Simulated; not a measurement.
# CH3Br (SMILES CBr) at wB97X/STO-3G

Aim: the electronic atomisation energy of CH3Br at wB97X/STO-3G, from 4 runs. 

The calculation is run with an electronic-structure code.

61 further runs of the same task are left out: 11 that didn't finish, 50 set aside as unsound or not needed.

## (1) The system as given

CH3Br: 5 atoms, total charge 0, spin state singlet. SMILES: `CBr`. The shape is that of a PBE0-D4/def2-TZVP optimisation.

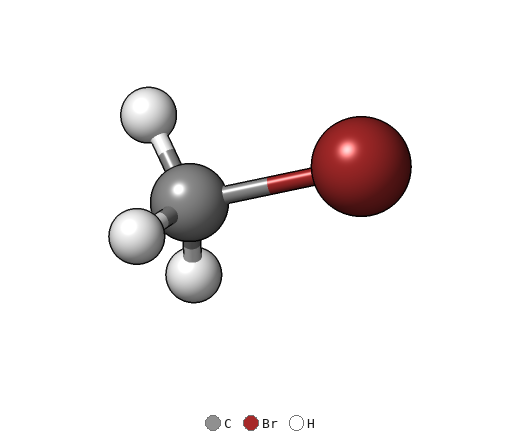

The structure, seen from a chosen angle (carbon grey, bromine red, hydrogen white).

## (2) A single-point energy at wB97X/STO-3G

Input file in.yaml:

```yaml
crystal:
  periodic: [false, false, false]
  atoms:
    - {symbol: C, position_ang: [-0.106300, 0.123600, 0.088400]}
    - {symbol: Br, position_ang: [1.001100, -1.164400, -0.833200]}
    - {symbol: H, position_ang: [0.516500, 0.973700, 0.351300]}
    - {symbol: H, position_ang: [-0.506300, -0.354100, 0.978000]}
    - {symbol: H, position_ang: [-0.905000, 0.421200, -0.584500]}
basis:
  gaussian:
    orbitals: STO-3G
hamiltonian:
  xc: {name: wB97X}
accuracy: high
```

Launch:

```console
dft run in.yaml --threads 1 --pin off --max-ram 2610MiB --events-out events.jsonl --progress --plain --runs-dir runs
```

Standard output:

```text
Warning: RAYON_NUM_THREADS=1 ignored (pool sized by the plan → 1); use --threads N
Functional definition: wB97X
  name "wB97X"
  parameter omega = 0.3/bohr
  parameter cx = 0.157706
  parameter cx1 = 0.726479
  parameter cx2 = 1.04760
  parameter cx3 = -5.70635
  parameter cx4 = 13.2794
  parameter css1 = -4.33879
  parameter css2 = 18.2308
  parameter css3 = -31.7430
  parameter css4 = 17.2901
  parameter cos1 = 2.37031
  parameter cos2 = -11.3995
  parameter cos3 = 6.58405
  parameter cos4 = -3.78132
  exchange = spin_sum(e_x_unif_sr(omega)*poly(b97_u_x, 1 - cx, cx1, cx2, cx3, cx4)) + cx*exact_x_sr(omega)
      + exact_x_lr(omega)
  correlation = spin_sum(e_c_pw_same_spin*poly(b97_u_same, 1, css1, css2, css3, css4))
      + integral(e_c_pw_opposite_spin*poly(b97_u_opposite, 1, cos1, cos2, cos3, cos4))
361 factors; integrals over basis functions are off by at most 4.0e-8 eV
126 factors; integrals over basis functions are off by at most 9.6e-10 eV
mean field evaluation 1: about -70354.3436 eV, gradient 1.5e1 eV
mean field evaluation 2: about -70355.0760 eV, gradient 9.1e0 eV
mean field evaluation 4: about -70355.3128 eV, gradient 6.0e-2 eV
mean field evaluation 8: about -70355.2876 eV, gradient 6.6e-5 eV
mean field -70355.28764658 eV, -2585.5091324851 hartree, gradient 5.1e-8 eV, S^2 0.000000; 0 other end points of the search recorded, 0 dependent functions left out
reference -70355.28764517 eV, -2585.5091324334 hartree; 22, 22 occupied and 4, 4 virtual orbitals, 361 factors
Total energy: -70355.28764517 eV, -2585.5091324334 hartree
```

Wall time 5.1 s (1 thread of Arm Neoverse V1, shared host); peak memory 0.24 GiB.

## (3) The Br atom at the same level

Input file molecule.yaml:

```yaml
crystal:
  periodic: [false, false, false]
  atoms:
    - {symbol: Br, position_ang: [0.000000, 0.000000, 0.000000]}
basis:
  gaussian:
    orbitals: STO-3G
total_charge: 0
magnetization:
  spin_polarized: true
  initial_magnetization: 1
hamiltonian:
  xc: {name: wB97X}
accuracy: high
```

Run the same way, it converges to -2546.02276 Eh (log not shown).

## (4) The C atom at the same level

Input file in.yaml:

```yaml
crystal:
  periodic: [false, false, false]
  atoms:
    - {symbol: C, position_ang: [0.000000, 0.000000, 0.000000]}
basis:
  gaussian:
    orbitals: STO-3G
magnetization:
  spin_polarized: true
  initial_magnetization: 2
hamiltonian:
  xc: {name: wB97X}
accuracy: high
```

Run the same way, it converges to -37.34788 Eh (log not shown).

## (5) The H atom, same level

Input file run.yaml:

```yaml
crystal:
  periodic: [false, false, false]
  atoms:
    - {symbol: H, position_ang: [0.000000, 0.000000, 0.000000]}
basis:
  gaussian:
    orbitals: STO-3G
magnetization:
  spin_polarized: true
  initial_magnetization: 1
hamiltonian:
  xc: {name: wB97X}
accuracy: high
```

Run the same way, it converges to -0.46692 Eh (log not shown).

## (6) Results

At wB97X/STO-3G:

| quantity | value |
| --- | --- |
| molecule: total energy | -2585.50913 Eh |
| Br atom: total energy | -2546.02276 Eh |
| Br atom: ⟨S²⟩ | 0.750 |
| C atom: total energy | -37.34788 Eh |
| C atom: ⟨S²⟩ | 2.000 |
| H atom: total energy | -0.46692 Eh |
| H atom: ⟨S²⟩ | 0.750 |
| electronic atomisation energy | 20.075 eV |

In words: Taking the molecule apart into free atoms costs 20.07 eV (1937 kJ/mol), before zero-point energy and without spin-orbit coupling. In a minimal basis such a difference can be off by several eV, whatever the method.
